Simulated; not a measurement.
# Si2H5Cl: molecular dynamics (part 1 of 4)

Si2H5Cl, computed with RKS BHLYP/def2-SVP.

It belongs to a series of runs on one base structure; here: dynamics from the start. Figures and captions count atoms from 1; the log counts them from 0 in places.

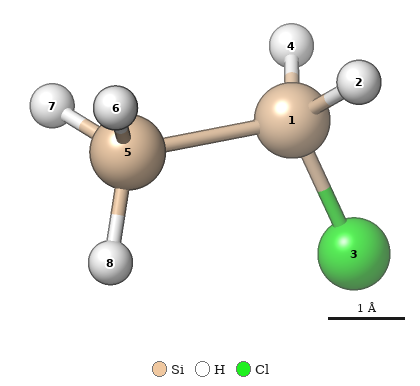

Fig. 1: The starting structure (ball-and-stick view, seen at a tilt; atoms are numbered from 1 in the order of the input).

### Input
```yaml
crystal:
  periodic: [false, false, false]
  atoms:
    - { symbol: Si, position_ang: [0.030862, 0.050156, 0.022848] }
    - { symbol: H, position_ang: [0.082789, 0.076581, 1.501472] }
    - { symbol: Cl, position_ang: [1.983983, 0.057597, -0.689083] }
    - { symbol: H, position_ang: [-0.629324, 1.28759, -0.4489] }
    - { symbol: Si, position_ang: [-1.076603, -1.873711, -0.767317] }
    - { symbol: H, position_ang: [-1.766774, -2.552091, 0.356583] }
    - { symbol: H, position_ang: [-2.084972, -1.49481, -1.786004] }
    - { symbol: H, position_ang: [-0.090661, -2.799812, -1.3694] }
basis:
  gaussian: { orbitals: def2-SVP }
hamiltonian:
  xc: { name: BHLYP }
md:
  timestep: 0.25
  n_steps: 166
  ensemble: nvt_langevin
  temperature: 2000.0
  initial_velocities: maxwell_boltzmann
  seed: 489200
  friction: 0.005
  temperature_schedule:
    - { n_steps: 41, end_temperature: 2000.0 }
    - { n_steps: 125, end_temperature: 10.0 }
```

Launch command:
```bash
dft run input.yaml --threads 2 --pin off --max-ram 3072MiB --backend cpu --events-out ev --progress --plain --runs-dir out
```

### Output
```
Engine: dft, x86_64-unknown-linux-gnu
Functional definition: BHLYP
  parameter a = 0.5
  exchange = (1 - a)*b88_x + a*exact_x
  correlation = lyp_c
798 factors; integrals over basis functions are off by at most 1.9e-4 eV
mean field evaluation 1: about -28350.9723 eV, gradient 1.0e1 eV
mean field evaluation 2: about -28351.2135 eV, gradient 5.8e0 eV
mean field evaluation 4: about -28351.3092 eV, gradient 1.4e-1 eV
mean field evaluation 8: about -28351.3085 eV, gradient 8.4e-4 eV
mean field -28351.30851559 eV, -1041.8913707409 hartree, gradient 3.0e-5 eV, S^2 0.000000; 0 other end points of the search recorded, 0 dependent functions left out
the calculation of the forces begins
reference -28351.30868884 eV, -1041.8913771075 hartree; 25, 25 occupied and 54, 54 virtual orbitals, 798 factors
md step     0: t =     0.00 fs  T =  1750.0 K (target 2000.0 K)  F+E_penalty+E_count = -28351.30851559 eV  E_kin = 1.809640 eV  (20 SCF iters)
these checks for a lower state are left out or cut short: starts, cluster_reference, orbital_swaps, neighbouring_geometries, increment
798 factors; integrals over basis functions are off by at most 2.0e-4 eV
mean field evaluation 16: about -28351.3050 eV, gradient 2.3e-5 eV
mean field -28351.30496737 eV, -1041.8912403462 hartree, gradient 2.5e-5 eV, S^2 0.000000; 0 other end points of the search recorded, 0 dependent functions left out
the calculation of the forces begins
reference -28351.30514061 eV, -1041.8912467127 hartree; 25, 25 occupied and 54, 54 virtual orbitals, 798 factors
md step     1: t =     0.25 fs  T =  1785.6 K (target 2000.0 K)  F+E_penalty+E_count = -28351.30496737 eV  E_kin = 1.846468 eV  (22 SCF iters)
[... from here on the SCF iterations and repeated set-up lines of each step are left out, up to the last step ...]
md step     2: t =     0.50 fs  T =  1766.3 K (target 2000.0 K)  F+E_penalty+E_count = -28351.29535907 eV  E_kin = 1.826447 eV  (21 SCF iters)
md step     3: t =     0.75 fs  T =  1811.0 K (target 2000.0 K)  F+E_penalty+E_count = -28351.27929941 eV  E_kin = 1.872726 eV  (22 SCF iters)
md step     4: t =     1.00 fs  T =  1807.4 K (target 2000.0 K)  F+E_penalty+E_count = -28351.25724625 eV  E_kin = 1.868982 eV  (22 SCF iters)
md step     5: t =     1.25 fs  T =  1770.6 K (target 2000.0 K)  F+E_penalty+E_count = -28351.23016435 eV  E_kin = 1.830939 eV  (21 SCF iters)
md step     6: t =     1.50 fs  T =  1731.9 K (target 2000.0 K)  F+E_penalty+E_count = -28351.19888947 eV  E_kin = 1.790919 eV  (23 SCF iters)
md step     7: t =     1.75 fs  T =  1772.6 K (target 2000.0 K)  F+E_penalty+E_count = -28351.16422868 eV  E_kin = 1.833019 eV  (22 SCF iters)
md step     8: t =     2.00 fs  T =  1758.9 K (target 2000.0 K)  F+E_penalty+E_count = -28351.12664497 eV  E_kin = 1.818866 eV  (22 SCF iters)
md step     9: t =     2.25 fs  T =  1701.3 K (target 2000.0 K)  F+E_penalty+E_count = -28351.08810846 eV  E_kin = 1.759300 eV  (22 SCF iters)
md step    10: t =     2.50 fs  T =  1635.8 K (target 2000.0 K)  F+E_penalty+E_count = -28351.04847730 eV  E_kin = 1.691594 eV  (22 SCF iters)
md step    11: t =     2.75 fs  T =  1670.0 K (target 2000.0 K)  F+E_penalty+E_count = -28351.00706190 eV  E_kin = 1.726900 eV  (23 SCF iters)
md step    12: t =     3.00 fs  T =  1613.2 K (target 2000.0 K)  F+E_penalty+E_count = -28350.96516822 eV  E_kin = 1.668162 eV  (22 SCF iters)
md step    13: t =     3.25 fs  T =  1581.2 K (target 2000.0 K)  F+E_penalty+E_count = -28350.92287725 eV  E_kin = 1.635099 eV  (23 SCF iters)
md step    14: t =     3.50 fs  T =  1506.7 K (target 2000.0 K)  F+E_penalty+E_count = -28350.88100970 eV  E_kin = 1.558068 eV  (22 SCF iters)
md step    15: t =     3.75 fs  T =  1490.9 K (target 2000.0 K)  F+E_penalty+E_count = -28350.84179991 eV  E_kin = 1.541665 eV  (20 SCF iters)
md step    16: t =     4.00 fs  T =  1492.0 K (target 2000.0 K)  F+E_penalty+E_count = -28350.80655615 eV  E_kin = 1.542840 eV  (20 SCF iters)
md step    17: t =     4.25 fs  T =  1466.4 K (target 2000.0 K)  F+E_penalty+E_count = -28350.77600913 eV  E_kin = 1.516397 eV  (20 SCF iters)
md step    18: t =     4.50 fs  T =  1447.7 K (target 2000.0 K)  F+E_penalty+E_count = -28350.75062292 eV  E_kin = 1.497040 eV  (22 SCF iters)
md step    19: t =     4.75 fs  T =  1442.7 K (target 2000.0 K)  F+E_penalty+E_count = -28350.73057997 eV  E_kin = 1.491902 eV  (20 SCF iters)
md step    20: t =     5.00 fs  T =  1382.9 K (target 2000.0 K)  F+E_penalty+E_count = -28350.71544613 eV  E_kin = 1.429995 eV  (20 SCF iters)
md step    21: t =     5.25 fs  T =  1406.8 K (target 2000.0 K)  F+E_penalty+E_count = -28350.70368823 eV  E_kin = 1.454709 eV  (20 SCF iters)
md step    22: t =     5.50 fs  T =  1438.5 K (target 2000.0 K)  F+E_penalty+E_count = -28350.69605964 eV  E_kin = 1.487540 eV  (20 SCF iters)
md step    23: t =     5.75 fs  T =  1467.4 K (target 2000.0 K)  F+E_penalty+E_count = -28350.69293129 eV  E_kin = 1.517427 eV  (20 SCF iters)
md step    24: t =     6.00 fs  T =  1414.7 K (target 2000.0 K)  F+E_penalty+E_count = -28350.69250519 eV  E_kin = 1.462933 eV  (20 SCF iters)
md step    25: t =     6.25 fs  T =  1387.3 K (target 2000.0 K)  F+E_penalty+E_count = -28350.69470759 eV  E_kin = 1.434540 eV  (21 SCF iters)
md step    26: t =     6.50 fs  T =  1370.5 K (target 2000.0 K)  F+E_penalty+E_count = -28350.70110717 eV  E_kin = 1.417180 eV  (22 SCF iters)
md step    27: t =     6.75 fs  T =  1389.9 K (target 2000.0 K)  F+E_penalty+E_count = -28350.71049636 eV  E_kin = 1.437309 eV  (22 SCF iters)
md step    28: t =     7.00 fs  T =  1506.6 K (target 2000.0 K)  F+E_penalty+E_count = -28350.72173499 eV  E_kin = 1.557984 eV  (22 SCF iters)
md step    29: t =     7.25 fs  T =  1527.8 K (target 2000.0 K)  F+E_penalty+E_count = -28350.73335971 eV  E_kin = 1.579865 eV  (22 SCF iters)
md step    30: t =     7.50 fs  T =  1598.8 K (target 2000.0 K)  F+E_penalty+E_count = -28350.74398065 eV  E_kin = 1.653320 eV  (23 SCF iters)
md step    31: t =     7.75 fs  T =  1603.0 K (target 2000.0 K)  F+E_penalty+E_count = -28350.75345569 eV  E_kin = 1.657619 eV  (23 SCF iters)
md step    32: t =     8.00 fs  T =  1549.3 K (target 2000.0 K)  F+E_penalty+E_count = -28350.76084390 eV  E_kin = 1.602148 eV  (23 SCF iters)
md step    33: t =     8.25 fs  T =  1588.7 K (target 2000.0 K)  F+E_penalty+E_count = -28350.76619245 eV  E_kin = 1.642838 eV  (22 SCF iters)
md step    34: t =     8.50 fs  T =  1587.8 K (target 2000.0 K)  F+E_penalty+E_count = -28350.76908269 eV  E_kin = 1.641916 eV  (22 SCF iters)
md step    35: t =     8.75 fs  T =  1583.1 K (target 2000.0 K)  F+E_penalty+E_count = -28350.77004999 eV  E_kin = 1.637058 eV  (23 SCF iters)
md step    36: t =     9.00 fs  T =  1610.8 K (target 2000.0 K)  F+E_penalty+E_count = -28350.77057875 eV  E_kin = 1.665713 eV  (23 SCF iters)
md step    37: t =     9.25 fs  T =  1611.9 K (target 2000.0 K)  F+E_penalty+E_count = -28350.77005794 eV  E_kin = 1.666790 eV  (22 SCF iters)
md step    38: t =     9.50 fs  T =  1635.0 K (target 2000.0 K)  F+E_penalty+E_count = -28350.76728797 eV  E_kin = 1.690681 eV  (23 SCF iters)
md step    39: t =     9.75 fs  T =  1695.5 K (target 2000.0 K)  F+E_penalty+E_count = -28350.76205052 eV  E_kin = 1.753313 eV  (23 SCF iters)
md step    40: t =    10.00 fs  T =  1705.4 K (target 2000.0 K)  F+E_penalty+E_count = -28350.75365213 eV  E_kin = 1.763497 eV  (23 SCF iters)
md step    41: t =    10.25 fs  T =  1652.1 K (target 2000.0 K)  F+E_penalty+E_count = -28350.74181946 eV  E_kin = 1.708366 eV  (22 SCF iters)
md step    42: t =    10.50 fs  T =  1597.3 K (target 1992.0 K)  F+E_penalty+E_count = -28350.72820727 eV  E_kin = 1.651690 eV  (22 SCF iters)
md step    43: t =    10.75 fs  T =  1652.7 K (target 1976.1 K)  F+E_penalty+E_count = -28350.71467616 eV  E_kin = 1.709067 eV  (22 SCF iters)
md step    44: t =    11.00 fs  T =  1609.2 K (target 1960.2 K)  F+E_penalty+E_count = -28350.70090502 eV  E_kin = 1.664057 eV  (23 SCF iters)
md step    45: t =    11.25 fs  T =  1583.0 K (target 1944.3 K)  F+E_penalty+E_count = -28350.68832720 eV  E_kin = 1.636963 eV  (23 SCF iters)
md step    46: t =    11.50 fs  T =  1567.7 K (target 1928.4 K)  F+E_penalty+E_count = -28350.67784427 eV  E_kin = 1.621110 eV  (23 SCF iters)
md step    47: t =    11.75 fs  T =  1575.3 K (target 1912.4 K)  F+E_penalty+E_count = -28350.66978694 eV  E_kin = 1.628973 eV  (22 SCF iters)
md step    48: t =    12.00 fs  T =  1624.4 K (target 1896.5 K)  F+E_penalty+E_count = -28350.66553150 eV  E_kin = 1.679708 eV  (23 SCF iters)
md step    49: t =    12.25 fs  T =  1619.1 K (target 1880.6 K)  F+E_penalty+E_count = -28350.66589054 eV  E_kin = 1.674305 eV  (22 SCF iters)
md step    50: t =    12.50 fs  T =  1664.0 K (target 1864.7 K)  F+E_penalty+E_count = -28350.67189052 eV  E_kin = 1.720755 eV  (23 SCF iters)
md step    51: t =    12.75 fs  T =  1635.3 K (target 1848.8 K)  F+E_penalty+E_count = -28350.68393251 eV  E_kin = 1.691039 eV  (22 SCF iters)
md step    52: t =    13.00 fs  T =  1643.8 K (target 1832.8 K)  F+E_penalty+E_count = -28350.70057223 eV  E_kin = 1.699828 eV  (22 SCF iters)
md step    53: t =    13.25 fs  T =  1674.0 K (target 1816.9 K)  F+E_penalty+E_count = -28350.72460287 eV  E_kin = 1.731048 eV  (23 SCF iters)
md step    54: t =    13.50 fs  T =  1701.2 K (target 1801.0 K)  F+E_penalty+E_count = -28350.75590708 eV  E_kin = 1.759201 eV  (22 SCF iters)
md step    55: t =    13.75 fs  T =  1722.7 K (target 1785.1 K)  F+E_penalty+E_count = -28350.78934394 eV  E_kin = 1.781409 eV  (23 SCF iters)
md step    56: t =    14.00 fs  T =  1797.6 K (target 1769.2 K)  F+E_penalty+E_count = -28350.82321558 eV  E_kin = 1.858850 eV  (22 SCF iters)
md step    57: t =    14.25 fs  T =  1806.2 K (target 1753.2 K)  F+E_penalty+E_count = -28350.85820078 eV  E_kin = 1.867709 eV  (23 SCF iters)
md step    58: t =    14.50 fs  T =  1882.7 K (target 1737.3 K)  F+E_penalty+E_count = -28350.89338281 eV  E_kin = 1.946860 eV  (22 SCF iters)
md step    59: t =    14.75 fs  T =  1899.4 K (target 1721.4 K)  F+E_penalty+E_count = -28350.92578020 eV  E_kin = 1.964107 eV  (22 SCF iters)
md step    60: t =    15.00 fs  T =  1978.9 K (target 1705.5 K)  F+E_penalty+E_count = -28350.95432352 eV  E_kin = 2.046315 eV  (22 SCF iters)
md step    61: t =    15.25 fs  T =  2034.6 K (target 1689.6 K)  F+E_penalty+E_count = -28350.97812611 eV  E_kin = 2.103903 eV  (22 SCF iters)
md step    62: t =    15.50 fs  T =  2078.4 K (target 1673.6 K)  F+E_penalty+E_count = -28350.99649484 eV  E_kin = 2.149184 eV  (22 SCF iters)
md step    63: t =    15.75 fs  T =  2107.0 K (target 1657.7 K)  F+E_penalty+E_count = -28351.01002589 eV  E_kin = 2.178830 eV  (22 SCF iters)
md step    64: t =    16.00 fs  T =  2172.9 K (target 1641.8 K)  F+E_penalty+E_count = -28351.01871487 eV  E_kin = 2.246974 eV  (22 SCF iters)
md step    65: t =    16.25 fs  T =  2178.1 K (target 1625.9 K)  F+E_penalty+E_count = -28351.02329806 eV  E_kin = 2.252286 eV  (23 SCF iters)
md step    66: t =    16.50 fs  T =  2153.8 K (target 1610.0 K)  F+E_penalty+E_count = -28351.02372012 eV  E_kin = 2.227161 eV  (23 SCF iters)
md step    67: t =    16.75 fs  T =  2126.4 K (target 1594.0 K)  F+E_penalty+E_count = -28351.01906606 eV  E_kin = 2.198901 eV  (22 SCF iters)
md step    68: t =    17.00 fs  T =  2132.3 K (target 1578.1 K)  F+E_penalty+E_count = -28351.01052610 eV  E_kin = 2.204978 eV  (22 SCF iters)
md step    69: t =    17.25 fs  T =  2089.1 K (target 1562.2 K)  F+E_penalty+E_count = -28350.99934374 eV  E_kin = 2.160273 eV  (22 SCF iters)
md step    70: t =    17.50 fs  T =  2058.1 K (target 1546.3 K)  F+E_penalty+E_count = -28350.98696479 eV  E_kin = 2.128261 eV  (22 SCF iters)
md step    71: t =    17.75 fs  T =  2022.7 K (target 1530.4 K)  F+E_penalty+E_count = -28350.97427977 eV  E_kin = 2.091678 eV  (23 SCF iters)
md step    72: t =    18.00 fs  T =  2038.5 K (target 1514.4 K)  F+E_penalty+E_count = -28350.96111022 eV  E_kin = 2.107960 eV  (22 SCF iters)
md step    73: t =    18.25 fs  T =  2074.7 K (target 1498.5 K)  F+E_penalty+E_count = -28350.94805962 eV  E_kin = 2.145444 eV  (22 SCF iters)
md step    74: t =    18.50 fs  T =  2050.7 K (target 1482.6 K)  F+E_penalty+E_count = -28350.93412703 eV  E_kin = 2.120599 eV  (23 SCF iters)
md step    75: t =    18.75 fs  T =  2047.2 K (target 1466.7 K)  F+E_penalty+E_count = -28350.91937046 eV  E_kin = 2.116987 eV  (22 SCF iters)
md step    76: t =    19.00 fs  T =  1975.9 K (target 1450.8 K)  F+E_penalty+E_count = -28350.90508061 eV  E_kin = 2.043277 eV  (23 SCF iters)
md step    77: t =    19.25 fs  T =  1989.1 K (target 1434.8 K)  F+E_penalty+E_count = -28350.89109809 eV  E_kin = 2.056888 eV  (23 SCF iters)
md step    78: t =    19.50 fs  T =  2015.4 K (target 1418.9 K)  F+E_penalty+E_count = -28350.87665119 eV  E_kin = 2.084119 eV  (23 SCF iters)
md step    79: t =    19.75 fs  T =  2014.8 K (target 1403.0 K)  F+E_penalty+E_count = -28350.86107434 eV  E_kin = 2.083511 eV  (22 SCF iters)
md step    80: t =    20.00 fs  T =  1968.7 K (target 1387.1 K)  F+E_penalty+E_count = -28350.84563606 eV  E_kin = 2.035823 eV  (23 SCF iters)
md step    81: t =    20.25 fs  T =  1923.3 K (target 1371.2 K)  F+E_penalty+E_count = -28350.83086183 eV  E_kin = 1.988815 eV  (23 SCF iters)
md step    82: t =    20.50 fs  T =  1901.8 K (target 1355.2 K)  F+E_penalty+E_count = -28350.81657119 eV  E_kin = 1.966619 eV  (23 SCF iters)
md step    83: t =    20.75 fs  T =  1877.2 K (target 1339.3 K)  F+E_penalty+E_count = -28350.80314407 eV  E_kin = 1.941201 eV  (22 SCF iters)
md step    84: t =    21.00 fs  T =  1929.0 K (target 1323.4 K)  F+E_penalty+E_count = -28350.79085034 eV  E_kin = 1.994790 eV  (22 SCF iters)
md step    85: t =    21.25 fs  T =  1957.4 K (target 1307.5 K)  F+E_penalty+E_count = -28350.77709189 eV  E_kin = 2.024142 eV  (22 SCF iters)
md step    86: t =    21.50 fs  T =  1938.7 K (target 1291.6 K)  F+E_penalty+E_count = -28350.76094397 eV  E_kin = 2.004817 eV  (23 SCF iters)
md step    87: t =    21.75 fs  T =  1947.1 K (target 1275.6 K)  F+E_penalty+E_count = -28350.74488926 eV  E_kin = 2.013414 eV  (22 SCF iters)
md step    88: t =    22.00 fs  T =  1949.1 K (target 1259.7 K)  F+E_penalty+E_count = -28350.72908744 eV  E_kin = 2.015556 eV  (23 SCF iters)
md step    89: t =    22.25 fs  T =  1940.6 K (target 1243.8 K)  F+E_penalty+E_count = -28350.71289695 eV  E_kin = 2.006686 eV  (23 SCF iters)
md step    90: t =    22.50 fs  T =  1835.5 K (target 1227.9 K)  F+E_penalty+E_count = -28350.69671691 eV  E_kin = 1.898040 eV  (22 SCF iters)
md step    91: t =    22.75 fs  T =  1798.3 K (target 1212.0 K)  F+E_penalty+E_count = -28350.68044601 eV  E_kin = 1.859573 eV  (22 SCF iters)
md step    92: t =    23.00 fs  T =  1838.8 K (target 1196.0 K)  F+E_penalty+E_count = -28350.66393400 eV  E_kin = 1.901422 eV  (23 SCF iters)
md step    93: t =    23.25 fs  T =  1825.2 K (target 1180.1 K)  F+E_penalty+E_count = -28350.64773451 eV  E_kin = 1.887429 eV  (23 SCF iters)
md step    94: t =    23.50 fs  T =  1771.1 K (target 1164.2 K)  F+E_penalty+E_count = -28350.63131934 eV  E_kin = 1.831488 eV  (22 SCF iters)
md step    95: t =    23.75 fs  T =  1748.9 K (target 1148.3 K)  F+E_penalty+E_count = -28350.61417604 eV  E_kin = 1.808550 eV  (23 SCF iters)
md step    96: t =    24.00 fs  T =  1736.9 K (target 1132.4 K)  F+E_penalty+E_count = -28350.59666910 eV  E_kin = 1.796113 eV  (23 SCF iters)
md step    97: t =    24.25 fs  T =  1674.4 K (target 1116.4 K)  F+E_penalty+E_count = -28350.57954681 eV  E_kin = 1.731497 eV  (23 SCF iters)
md step    98: t =    24.50 fs  T =  1672.4 K (target 1100.5 K)  F+E_penalty+E_count = -28350.56219061 eV  E_kin = 1.729427 eV  (23 SCF iters)
md step    99: t =    24.75 fs  T =  1659.6 K (target 1084.6 K)  F+E_penalty+E_count = -28350.54306486 eV  E_kin = 1.716203 eV  (23 SCF iters)
md step   100: t =    25.00 fs  T =  1622.0 K (target 1068.7 K)  F+E_penalty+E_count = -28350.52273159 eV  E_kin = 1.677240 eV  (23 SCF iters)
md step   101: t =    25.25 fs  T =  1591.0 K (target 1052.8 K)  F+E_penalty+E_count = -28350.50223586 eV  E_kin = 1.645173 eV  (22 SCF iters)
md step   102: t =    25.50 fs  T =  1538.0 K (target 1036.8 K)  F+E_penalty+E_count = -28350.48268638 eV  E_kin = 1.590379 eV  (23 SCF iters)
md step   103: t =    25.75 fs  T =  1484.8 K (target 1020.9 K)  F+E_penalty+E_count = -28350.46362989 eV  E_kin = 1.535366 eV  (23 SCF iters)
md step   104: t =    26.00 fs  T =  1485.0 K (target 1005.0 K)  F+E_penalty+E_count = -28350.44452175 eV  E_kin = 1.535609 eV  (23 SCF iters)
md step   105: t =    26.25 fs  T =  1471.3 K (target 989.1 K)  F+E_penalty+E_count = -28350.42596060 eV  E_kin = 1.521438 eV  (22 SCF iters)
```

The BHLYP/def2-SVP dynamics run behind this (8 atoms in its input) took 4.4 min on 2 threads of Intel Xeon Platinum 8259CL (Skylake/Cascade Lake), with a peak memory of 0.17 GiB. The host was shared, so the time is rough. The program was a development build.
